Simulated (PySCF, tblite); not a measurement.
# C₇H₁₃FGe: geometry, infrared bands and NMR shifts

Aim: predict the infrared bands and NMR shifts of C₇H₁₃FGe (`CC[C@@H]1CC(CF)=[CH][GeH2]1`).

Computed with tblite 0.8.0 and PySCF 2.14.0, with density-fitted response routines of our own, on a single molecule in the gas phase. Atoms count from 0, in the outputs and in this text.

## Step 1: The molecule as given

22 atoms, charge 0, multiplicity 1; geometry from: force field or distance geometry start.

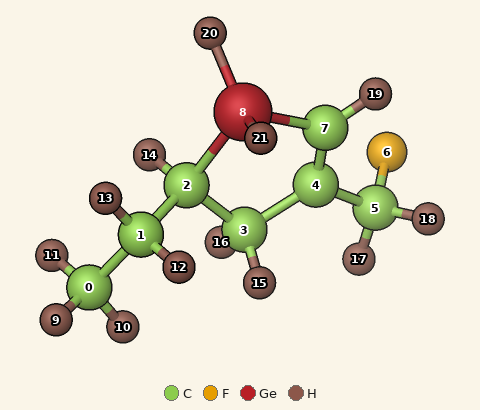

As it starts; carbon green, fluorine amber, germanium red, hydrogen brown, atoms numbered.

## Step 2: Geometry optimisation with GFN2-xTB

What the job is given:

```
{"job": {"kind": "relax", "xc": "GFN2-xTB", "basis": "xTB"}, "charge": 0, "multiplicity": 1}
C      2.681500     0.780100    -0.919000
C      2.060600    -0.123800     0.137400
C      0.641700    -0.557500    -0.206000
C     -0.379000     0.624200    -0.199900
C     -1.706800     0.150900     0.375200
C     -2.939500     1.008600     0.265100
F     -3.912400     0.345100    -0.449600
C     -1.713900    -0.992700     1.046800
Ge    -0.030200    -1.854400     1.065200
H      3.716800     1.024800    -0.639200
H      2.098300     1.729900    -0.995900
H      2.670200     0.271600    -1.904100
H      2.073600     0.393200     1.139900
H      2.707000    -1.036000     0.230100
H      0.616100    -1.030400    -1.208000
H     -0.014700     1.448600     0.462400
H     -0.516200     1.009900    -1.219400
H     -2.702600     1.958500    -0.249200
H     -3.316000     1.246800     1.290200
H     -2.596300    -1.391800     1.543200
H     -0.090800    -3.273500     0.471000
H      0.642000    -1.712700     2.452400
```

On the command line:

```console
$ OMP_NUM_THREADS=1 python probes_run.py task.json out
```

This one command runs all jobs of the session in turn.

Log:

```text
step      E/eV     max force
  0    -768.03300    1.203
  1    -768.14031    0.524
  2    -768.19638    0.538
  3    -768.22064    0.435
  4    -768.24105    0.318
  5    -768.25867    0.269
  6    -768.27223    0.264
  7    -768.28707    0.307
  8    -768.29854    0.198
  9    -768.30479    0.136
 10    -768.30753    0.095
 11    -768.30905    0.088
 12    -768.31041    0.078
 13    -768.31172    0.072
 14    -768.31298    0.087
 15    -768.31416    0.070
 16    -768.31514    0.071
 17    -768.31591    0.066
 18    -768.31658    0.075
 19    -768.31727    0.064
 20    -768.31800    0.072
 21    -768.31874    0.071
 22    -768.31944    0.074
 23    -768.32004    0.075
 24    -768.32051    0.052
 25    -768.32088    0.049
 26    -768.32126    0.049
 27    -768.32171    0.070
 28    -768.32217    0.060
 29    -768.32255    0.041
 30    -768.32286    0.039
 31    -768.32316    0.058
 32    -768.32355    0.074
 33    -768.32400    0.063
 34    -768.32440    0.041
 35    -768.32472    0.045
 36    -768.32501    0.048
 37    -768.32528    0.051
 38    -768.32548    0.037
 39    -768.32561    0.021
 40    -768.32569    0.023
 41    -768.32577    0.025
 42    -768.32586    0.024
 43    -768.32592    0.018
 44    -768.32598    0.016
 45    -768.32602    0.015
 46    -768.32607    0.016
 47    -768.32612    0.016
 48    -768.32616    0.016
 49    -768.32620    0.015
 50    -768.32625    0.018
 51    -768.32631    0.022
 52    -768.32636    0.016
 53    -768.32640    0.014
 54    -768.32645    0.018
 55    -768.32653    0.022
 56    -768.32663    0.028
 57    -768.32674    0.024
 58    -768.32686    0.024
 59    -768.32701    0.030
 60    -768.32722    0.039
 61    -768.32751    0.038
 62    -768.32785    0.042
 63    -768.32818    0.047
 64    -768.32856    0.049
 65    -768.32907    0.057
 66    -768.32974    0.079
 67    -768.33047    0.094
 68    -768.33106    0.235
 69    -768.33270    0.095
 70    -768.33428    0.065
 71    -768.33634    0.200
 72    -768.33777    0.071
 73    -768.33919    0.097
 74    -768.34116    0.132
 75    -768.34460    0.144
 76    -768.34795    0.224
 77    -768.34176    0.595
 78    -768.35310    0.204
 79    -768.35504    0.111
 80    -768.35765    0.100
 81    -768.35986    0.399
 82    -768.36448    0.113
 83    -768.36638    0.086
 84    -768.36629    0.354
 85    -768.37016    0.079
 86    -768.37143    0.090
 87    -768.37433    0.194
 88    -768.37616    0.098
 89    -768.37723    0.068
 90    -768.37899    0.071
 91    -768.37997    0.058
 92    -768.38134    0.062
 93    -768.38227    0.062
 94    -768.38298    0.067
 95    -768.38379    0.067
 96    -768.38480    0.083
 97    -768.38594    0.074
 98    -768.38690    0.074
 99    -768.38769    0.058
100    -768.38838    0.060
101    -768.38932    0.070
102    -768.39010    0.071
103    -768.39077    0.044
104    -768.39122    0.046
105    -768.39167    0.060
106    -768.39214    0.076
107    -768.39265    0.053
108    -768.39300    0.032
109    -768.39313    0.028
110    -768.39323    0.026
111    -768.39333    0.026
112    -768.39347    0.034
113    -768.39364    0.035
114    -768.39381    0.035
115    -768.39394    0.028
116    -768.39401    0.019
117    -768.39406    0.018
118    -768.39411    0.016
119    -768.39416    0.019
120    -768.39422    0.016
121    -768.39427    0.017
122    -768.39432    0.016
123    -768.39436    0.014
124    -768.39441    0.015
125    -768.39447    0.016
126    -768.39453    0.021
127    -768.39459    0.022
128    -768.39468    0.020
129    -768.39481    0.026
130    -768.39495    0.028
131    -768.39508    0.027
132    -768.39516    0.023
133    -768.39522    0.020
134    -768.39530    0.023
135    -768.39539    0.028
136    -768.39550    0.026
137    -768.39561    0.020
138    -768.39569    0.017
139    -768.39576    0.015
140    -768.39582    0.015
141    -768.39587    0.016
142    -768.39594    0.020
143    -768.39601    0.024
144    -768.39606    0.018
145    -768.39609    0.013
146    -768.39612    0.016
147    -768.39615    0.016
148    -768.39618    0.016
149    -768.39620    0.012
150    -768.39621    0.011
151    -768.39622    0.009
```

Relaxation path: (not every step is listed)

| step | energy from step 0 (eV) | largest force (eV/Å) |
| --- | --- | --- |
| 0 | 0.0000 | 1.2030 |
| 1 | -0.1073 | 0.5242 |
| 2 | -0.1634 | 0.5376 |
| 3 | -0.1876 | 0.4346 |
| 4 | -0.2080 | 0.3183 |
| 5 | -0.2257 | 0.2691 |
| 6 | -0.2392 | 0.2637 |
| 7 | -0.2541 | 0.3065 |
| 8 | -0.2655 | 0.1980 |
| 21 | -0.2857 | 0.0709 |
| 34 | -0.2914 | 0.0412 |
| 47 | -0.2931 | 0.0161 |
| 60 | -0.2942 | 0.0389 |
| 73 | -0.3062 | 0.0967 |
| 86 | -0.3384 | 0.0898 |
| 99 | -0.3547 | 0.0580 |
| 112 | -0.3605 | 0.0343 |
| 125 | -0.3615 | 0.0163 |
| 138 | -0.3627 | 0.0171 |
| 146 | -0.3631 | 0.0162 |
| 147 | -0.3632 | 0.0163 |
| 148 | -0.3632 | 0.0156 |
| 149 | -0.3632 | 0.0122 |
| 150 | -0.3632 | 0.0107 |
| 151 | -0.3632 | 0.0087 |

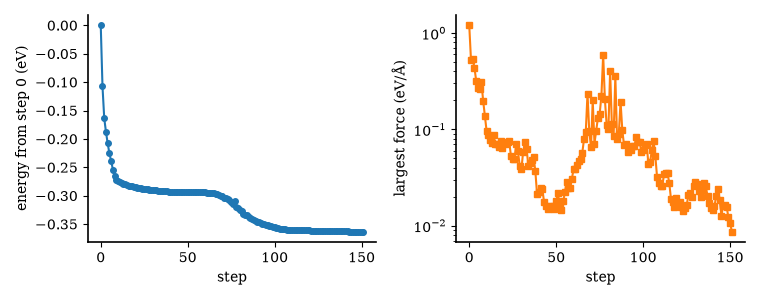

Energy and force, step by step.

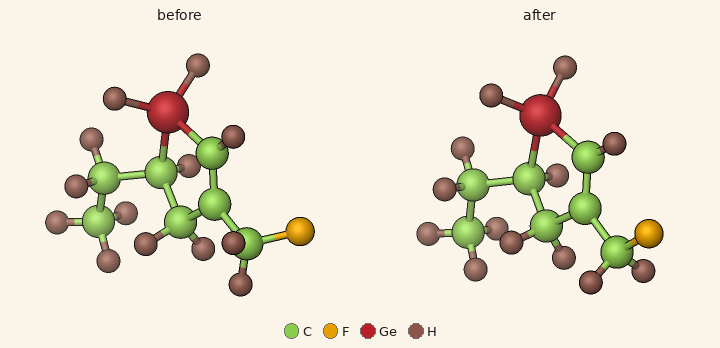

The geometry before (left) and after (right).

Close pairs (by a distance rule), those that changed most:

| bond | before (Å) | after (Å) | change (Å) |
| --- | --- | --- | --- |
| C2–Ge8 | 1.936 | 1.997 | +0.061 |
| C7–Ge8 | 1.891 | 1.938 | +0.046 |
| Ge8–H21 | 1.548 | 1.508 | -0.040 |
| C1–H12 | 1.128 | 1.094 | -0.034 |
| Ge8–H20 | 1.540 | 1.506 | -0.034 |
| C0–H10 | 1.117 | 1.087 | -0.030 |
| C1–H13 | 1.122 | 1.094 | -0.028 |
| C2–C3 | 1.561 | 1.536 | -0.025 |

The final coordinates are the input of the step that follows.

## Step 3: Harmonic vibrations with GFN2-xTB

What the job is given:

```
{"job": {"kind": "ir", "xc": "GFN2-xTB", "basis": "xTB"}, "charge": 0, "multiplicity": 1}
C      2.623098     0.896501    -0.882619
C      2.098831    -0.117439     0.128481
C      0.664370    -0.549617    -0.154040
C     -0.348510     0.600046    -0.044440
C     -1.703120     0.089715     0.377084
C     -2.850300     1.019372     0.120601
F     -4.036595     0.526196     0.601152
C     -1.810891    -1.098939     0.963517
Ge    -0.074332    -1.953931     1.058640
H      3.664272     1.134627    -0.676184
H      2.048716     1.818958    -0.842995
H      2.557784     0.494372    -1.891809
H      2.155810     0.306855     1.134798
H      2.741422    -1.002269     0.109692
H      0.618476    -0.943925    -1.174726
H     -0.008855     1.310416     0.716102
H     -0.431975     1.149516    -0.985546
H     -2.989193     1.180287    -0.956575
H     -2.688172     1.988438     0.610730
H     -2.760904    -1.474998     1.303455
H     -0.016638    -3.364938     0.536612
H      0.536297    -1.989857     2.436923
```

Log:

```text
mode    cm-1     km/mol
  1      49.3      4.60
  2      85.7      2.82
  3      95.5      0.57
  4     134.0      1.43
  5     153.5      2.21
  6     184.8      4.49
  7     222.9      0.50
  8     290.6      1.65
  9     323.1      7.11
 10     350.6      7.17
 11     391.1      7.27
 12     400.6     18.71
 13     478.5     43.69
 14     531.7      7.45
 15     549.6      8.27
 16     593.6    164.89
 17     646.1     16.68
 18     742.4     63.93
 19     783.9     22.92
 20     815.5      7.27
 21     846.3    254.27
 22     902.1      6.34
 23     930.3      2.86
 24     948.1      4.19
 25     963.5      1.01
 26     998.7      4.73
 27    1044.9     81.43
 28    1065.4     14.25
 29    1098.7      4.65
 30    1113.5      0.78
 31    1139.7      7.17
 32    1148.2      5.33
 33    1205.2      4.04
 34    1211.9      7.65
 35    1224.8      0.73
 36    1263.0      0.51
 37    1297.3      0.80
 38    1308.6      5.95
 39    1327.3      3.57
 40    1348.0      2.72
 41    1415.0      2.57
 42    1426.0      2.06
 43    1474.4      2.68
 44    1490.4      0.38
 45    1505.8      2.34
 46    1508.4      1.81
 47    1666.5     44.00
 48    1925.8    307.62
 49    1986.3    514.05
 50    2898.9     20.65
 51    2909.4     29.19
 52    2915.2     26.18
 53    2929.4     39.90
 54    2945.8     61.17
 55    2959.3     23.97
 56    2960.6     62.44
 57    3027.1     46.70
 58    3031.7     48.24
 59    3040.1     30.06
 60    3096.5     17.60
```

The strongest bands and the atoms that carry them (share of the mass-weighted mode):

| cm⁻¹ | km/mol | atoms |
| --- | --- | --- |
| 594 | 164.9 | H21 58 %, H20 32 % |
| 742 | 63.9 | C7 51 %, H19 18 % |
| 846 | 254.3 | H20 48 %, H21 46 % |
| 1045 | 81.4 | C5 35 %, F6 24 % |
| 1926 | 307.6 | H21 62 %, H20 37 % |
| 1986 | 514.0 | H20 62 %, H21 36 % |
| 2946 | 61.2 | H13 45 %, H12 43 % |
| 2961 | 62.4 | H13 39 %, H12 38 %, H16 16 % |

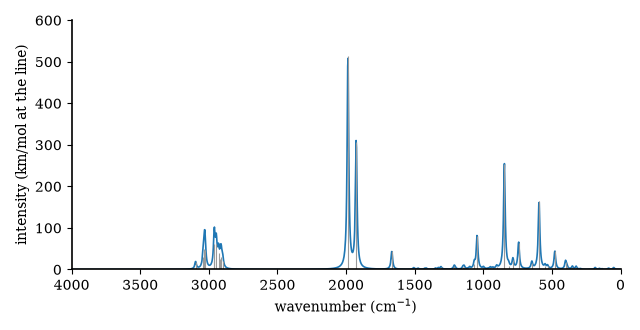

The infrared spectrum from these modes, unscaled. Lines are broadened to a width of 14 cm⁻¹ (Lorentzian).

## Step 4: Nuclear shieldings: PBE0/pcSseg-1

Settings changed since step 3:

```diff
@@ -1,2 +1,2 @@
-{"job": {"kind": "ir", "xc": "GFN2-xTB", "basis": "xTB"}, "charge": 0, "multiplicity": 1}
+{"job": {"kind": "nmr", "xc": "PBE0", "basis": "pcSseg-1"}, "charge": 0, "multiplicity": 1}
 C      2.623098     0.896501    -0.882619
```

Method: GIAO PBE0/pcSseg-1 NMR shielding, non-relativistic, gas phase.

Log:

```text
coarse grid: 81112 points
cycle   1  E = -2450.3206342567  dE =  3.605e-01  |g| = 1.022e+00  |ddm| = 4.303e+00
cycle   2  E = -2450.2483249714  dE =  7.231e-02  |g| = 1.161e+00  |ddm| = 1.414e+00
cycle   3  E = -2450.4325757291  dE = -1.843e-01  |g| = 1.461e-01  |ddm| = 9.243e-01
cycle   4  E = -2450.4358085915  dE = -3.233e-03  |g| = 7.409e-02  |ddm| = 1.554e-01
cycle   5  E = -2450.4368722579  dE = -1.064e-03  |g| = 1.411e-02  |ddm| = 7.292e-02
cycle   6  E = -2450.4369213098  dE = -4.905e-05  |g| = 4.755e-03  |ddm| = 1.814e-02
cycle   7  E = -2450.4369262701  dE = -4.960e-06  |g| = 7.529e-04  |ddm| = 4.679e-03
final grid: 172936 points
cycle   8  E = -2450.4369699869  dE = -6.795e-08  |g| = 8.592e-04  |ddm| = 3.213e-03
cycle   9  E = -2450.4369698823  dE =  1.046e-07  |g| = 1.129e-03  |ddm| = 2.104e-03
cycle  10  E = -2450.4369701706  dE = -2.883e-07  |g| = 8.595e-05  |ddm| = 1.106e-03
cycle  11  E = -2450.4369701723  dE = -1.725e-09  |g| = 2.225e-05  |ddm| = 1.262e-04
cycle  12  E = -2450.4369701724  dE = -9.459e-11  |g| = 4.366e-06  |ddm| = 2.053e-05
converged SCF energy = -2450.4369701724

GIAO shielding tensors (ppm)
atom      isotropic    diamagn.    paramagn.     s11        s22        s33       span
  0 C      168.603     246.531     -77.928    152.722    166.215    186.874     34.152
  1 C      155.754     245.706     -89.953    146.708    152.043    168.511     21.803
  2 C      153.206     249.876     -96.670    131.752    154.646    173.220     41.468
  3 C      145.741     251.701    -105.960    123.649    147.432    166.141     42.492
  4 C       19.752     263.300    -243.548    -94.920     33.494    120.682    215.602
  5 C       98.670     240.962    -142.292     66.880     79.433    149.697     82.816
  6 F      423.940     466.272     -42.332    402.768    409.823    459.229     56.462
  7 C       63.466     255.738    -192.272    -37.700     55.481    172.616    210.316
  8 Ge    1428.223    2755.523   -1327.300   1295.981   1415.733   1572.954    276.973
  9 H       30.417      27.303       3.114     25.555     27.380     38.317     12.761
 10 H       30.585      30.489       0.096     25.548     30.639     35.568     10.020
 11 H       30.903      29.697       1.205     26.922     28.842     36.944     10.023
 12 H       30.196      31.570      -1.374     24.939     31.017     34.632      9.694
 13 H       29.724      30.527      -0.803     22.832     30.474     35.868     13.036
 14 H       30.009      33.901      -3.892     26.867     28.261     34.898      8.032
 15 H       29.853      33.752      -3.899     25.308     29.962     34.288      8.980
 16 H       29.257      34.127      -4.869     23.453     29.873     34.445     10.993
 17 H       26.512      27.735      -1.223     21.775     28.175     29.586      7.812
 18 H       26.497      27.583      -1.085     21.502     28.409     29.581      8.079
 19 H       25.249      32.385      -7.136     22.642     25.205     27.901      5.260
 20 H       27.129      29.823      -2.693     20.774     21.460     39.154     18.380
 21 H       27.226      29.872      -2.646     21.032     22.209     38.438     17.406
```

Wall time 2.4 min (1 thread of Arm Neoverse N1, shared host); peak memory 1.2 GiB.

The references, computed at this level on geometries of the same kind, shield at (ppm): 1H TMS 31.72, 13C TMS 186.9, 19F CFCl3 170.9, 73Ge GeMe4 1331. Their shielding less the atom's gives the shift. The references are single molecules in the gas phase, so shifts against H2O, NH3, PH3, H3PO4 or CFCl3 are not on the usual liquid scales and can be off by tens of ppm. Atoms listed in one row are averaged.

| atoms | environment | σ (ppm) | δ (ppm) |
| --- | --- | --- | --- |
| C4 | fully substituted alkene carbon | 19.8 | 167.2 |
| C7 | alkene CH | 63.5 | 123.5 |
| C5 | allylic sp3 CH2 bonded to F | 98.7 | 88.3 |
| C3 | allylic sp3 CH2 | 145.7 | 41.2 |
| C2 | sp3 CH bonded to Ge | 153.2 | 33.7 |
| C1 | sp3 CH2 | 155.8 | 31.2 |
| C0 | methyl carbon | 168.6 | 18.3 |
| H19 | hydrogen on an alkene CH | 25.25 | 6.47 |
| H18 | hydrogen on an allylic sp3 CH2 bonded to F | 26.50 | 5.22 |
| H17 | hydrogen on an allylic sp3 CH2 bonded to F | 26.51 | 5.21 |
| H20 | hydrogen on a germanium bonded to 2 C, in a 5-membered ring | 27.13 | 4.59 |
| H21 | hydrogen on a germanium bonded to 2 C, in a 5-membered ring | 27.23 | 4.49 |
| H16 | hydrogen on an allylic sp3 CH2 | 29.26 | 2.46 |
| H13 | hydrogen on an sp3 CH2 | 29.72 | 1.99 |
| H15 | hydrogen on an allylic sp3 CH2 | 29.85 | 1.86 |
| H14 | hydrogen on an sp3 CH bonded to Ge | 30.01 | 1.71 |
| H12 | hydrogen on an sp3 CH2 | 30.20 | 1.52 |
| H9, H10, H11 | hydrogen on a methyl carbon | 30.64 | 1.08 |
| F6 | fluorine on an sp3 carbon | 423.9 | -253.0 |
| Ge8 | germanium bonded to 2 C, 2 H, in a 5-membered ring | 1428 | -97 |

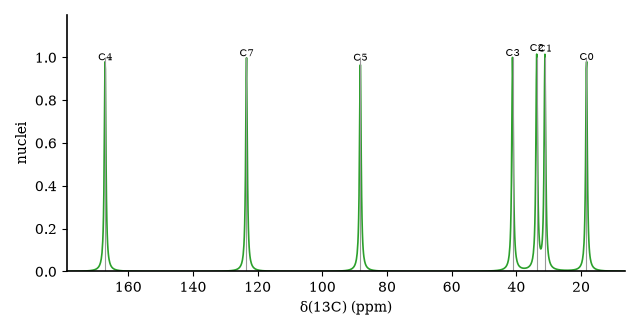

13C lines at the computed shifts, without couplings. Lines are broadened to a width of 0.60 ppm (Lorentzian).

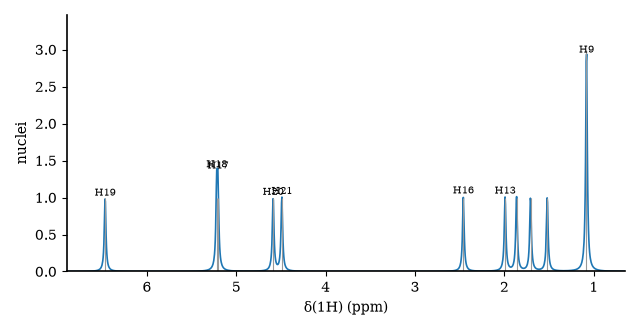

1H lines at the computed shifts, without couplings. Lines are broadened to a width of 0.02 ppm (Lorentzian).

The run also stored atomic charges by several schemes (e):

| atoms | Mulliken | IAO | Hirshfeld | ESP fit |
| --- | --- | --- | --- | --- |
| C0 | -0.26 | -0.42 | -0.12 | -0.23 |
| C1 | -0.19 | -0.24 | -0.07 | 0.10 |
| C2 | -0.58 | -0.32 | -0.09 | -0.13 |
| C3 | -0.08 | -0.27 | -0.07 | -0.25 |
| C4 | -0.39 | 0.01 | 0.00 | 0.14 |
| C5 | 0.32 | 0.04 | 0.03 | 0.00 |
| F6 | -0.33 | -0.32 | -0.11 | -0.22 |
| C7 | -0.31 | -0.42 | -0.16 | -0.41 |
| Ge8 | 0.58 | 0.61 | 0.33 | 0.33 |

Mulliken charges:

C0 -0.26; C1 -0.19; C2 -0.58; C3 -0.08; C4 -0.39; C5 0.32; F6 -0.33; C7 -0.31; Ge8 0.58; H9 0.12; H10 0.11; H11 0.11; H12 0.11; H13 0.12; H14 0.14; H15 0.14; H16 0.13; H17 0.12; H18 0.11; H19 0.08; H20 -0.02; H21 -0.02

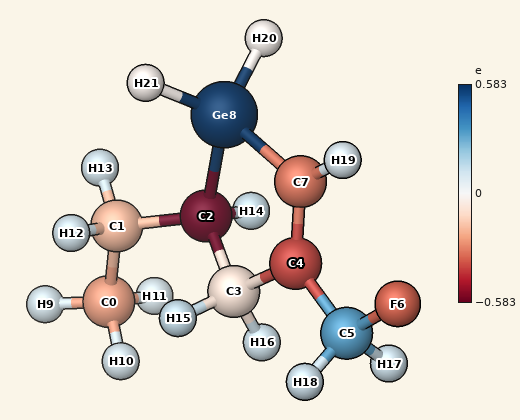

Mulliken charges, as colours on the atoms.

Mayer bond orders: C0–C1 1.05, C1–C2 1.00, C2–C3 0.96, C3–C4 1.03, C4–C5 1.01, C5–F6 0.90, C4–C7 1.81, C7–Ge8 0.90, Ge8–C2 0.90.

Ring of atoms C2, C3, C4, C7, Ge8: NICS(0) -2.5, NICS(1) -3.2, NICS(1)zz -0.4 ppm (means of both faces).

Orbitals, density, ELF and potential are computed afterwards from the orbital file.

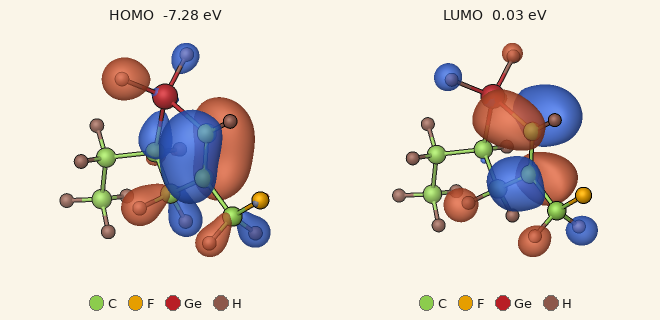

PBE0/pcSseg-1 orbitals near the gap, drawn at the value that encloses 70 % of each; the two colours are the two signs.

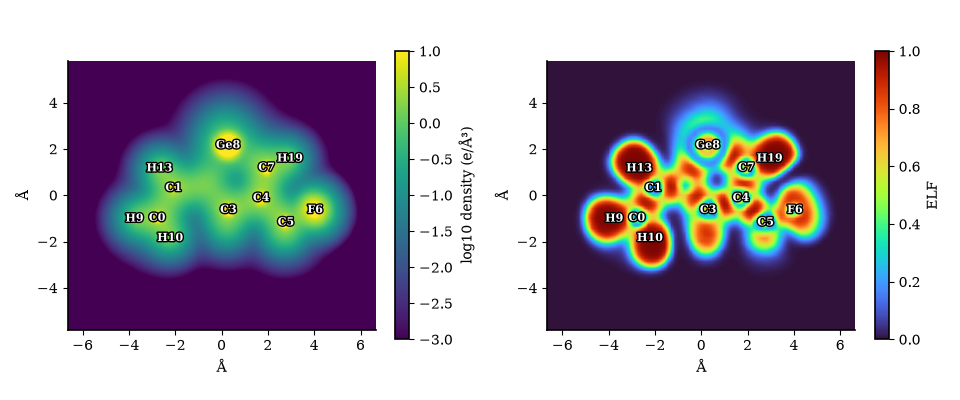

Density (left) and ELF (right) in a plane through or near 12 of the atoms.

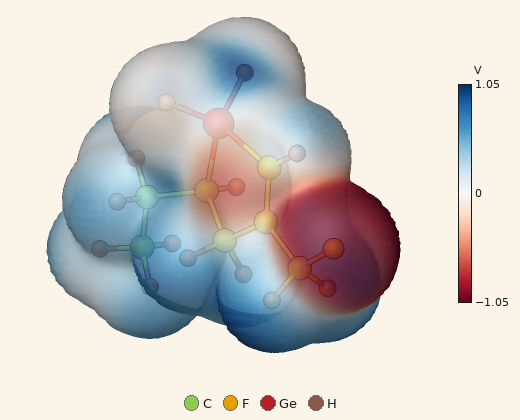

Electrostatic potential on the surface of density 0.002 e/bohr³; red is low, blue high. It runs from -1.05 V near F6 to 0.99 V near H17.

## Step 5: Results

```
                                                              quantity                                                                 value
                             strongest single infrared mode (GFN2-xTB)                                                 1986 cm⁻¹, 514 km/mol
                                          zero-point energy (GFN2-xTB)                                                        110.5 kcal/mol
                                13C shifts against TMS (PBE0/pcSseg-1)                        167.2, 123.5, 88.3, 41.2, 33.7, 31.2, 18.3 ppm
1H shifts against TMS (PBE0/pcSseg-1, means over atoms taken as alike)  6.47, 5.22, 5.21, 4.59, 4.49, 2.46, 1.99, 1.86, 1.71, 1.52, 1.08 ppm
                              19F shifts against CFCl3 (PBE0/pcSseg-1)                                                            -253.0 ppm
                             73Ge shifts against GeMe4 (PBE0/pcSseg-1)                                                               -97 ppm
                                 surface potential, least and greatest                                                    -1.05 V and 0.99 V
```

What this shows: Over 151 steps the energy fell by 0.363 eV; of the close pairs, C2–Ge8 changed most, 1.936 to 1.997 Å. No mode is imaginary among the 60: a minimum at this level. The strongest single mode, at 1986 cm⁻¹, moves mainly H20 and H21. Unscaled tight-binding wavenumbers are off by several per cent, some by more. Its intensities can rank the bands wrongly. H19 (hydrogen on an alkene CH) lies farthest downfield among hydrogen, at 6.47 ppm; olefinic region. At PBE0/pcSseg-1: Shielding is most anisotropic at Ge8 (span 277 ppm, paramagnetic term -1327 ppm). Spin-orbit coupling is left out, which matters for shieldings and couplings at and beside the heavy atoms.
